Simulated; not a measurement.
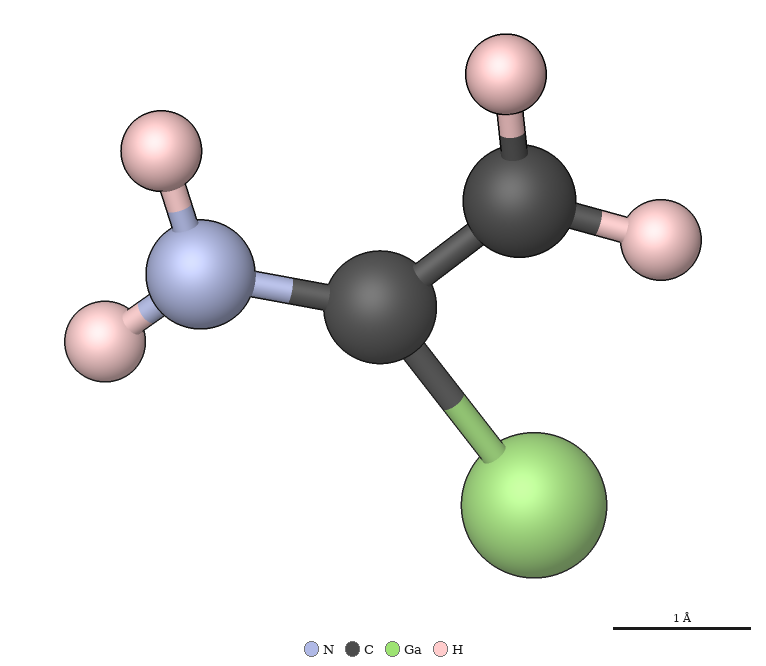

The structure as it stands in the input.

Input:

```yaml
crystal:
  periodic: [false, false, false]
  atoms:
    - {symbol: N, position_ang: [0.231749, 1.315206, 0.100980]}
    - {symbol: C, position_ang: [-0.180118, 0.035119, 0.308582]}
    - {symbol: C, position_ang: [0.202763, -1.025175, -0.432453]}
    - {symbol: Ga, position_ang: [-1.305165, -0.990702, 1.661288]}
    - {symbol: H, position_ang: [0.691172, 1.562077, -0.763026]}
    - {symbol: H, position_ang: [-0.263273, 2.065412, 0.545005]}
    - {symbol: H, position_ang: [0.860597, -0.987666, -1.300968]}
    - {symbol: H, position_ang: [-0.145525, -2.031471, -0.175108]}
basis:
  gaussian: {orbitals: "6-31G*"}
hamiltonian: {xc: {name: r2SCAN}}
correlation: {method: rpa}
md: {timestep: 1 fs, n_steps: 30, ensemble: nvt_nose_hoover, temperature: 300, initial_velocities: maxwell_boltzmann, seed: 173}
```

It was started with:

```sh
dft run in.yaml --threads 2 --pin off --events-out ev --progress --plain --max-ram 4352MiB
```

Output:

```
Error: forces are implemented only for Hartree–Fock and Kohn–Sham states of molecules, for MP2, coupled cluster and FCI on these and for active spaces without a correction or with SC-NEVPT2: ask for no forces
```

The program refused the input.

The run behind this (8 atoms in its input) lasted 0.05 s of wall time on 2 threads of AMD EPYC 9R14. The host was shared with other jobs. The program was a development build.
